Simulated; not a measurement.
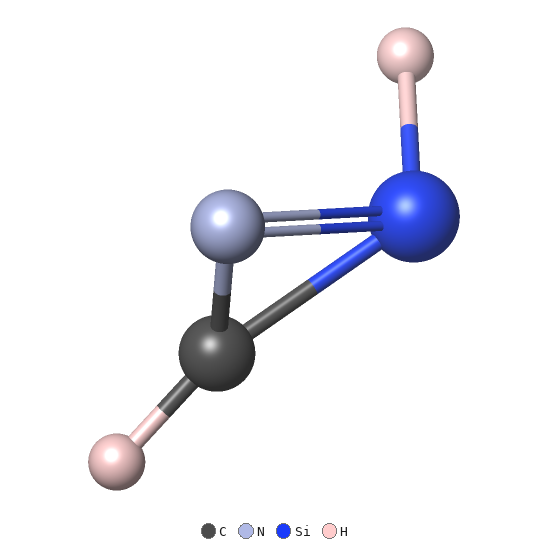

State: neutral, doublet. The geometry was computed by an optimisation with PBE0-D4/def2-TZVP. No frequency run is at hand to confirm it as a minimum. Method: UHF-CCSD(T), frozen core/def2-TZVPP.

Give the T1 diagnostic at this level.

Answer. 0.021.

Give the ⟨S²⟩ of the determinant at this level.

Answer. 0.768.

Timing: the CCSD(T)/def2-TZVPP run behind this (5 atoms in its input) took 27 s of wall time on 2 threads of Arm Neoverse V2. The host was shared, and the program was a development build.
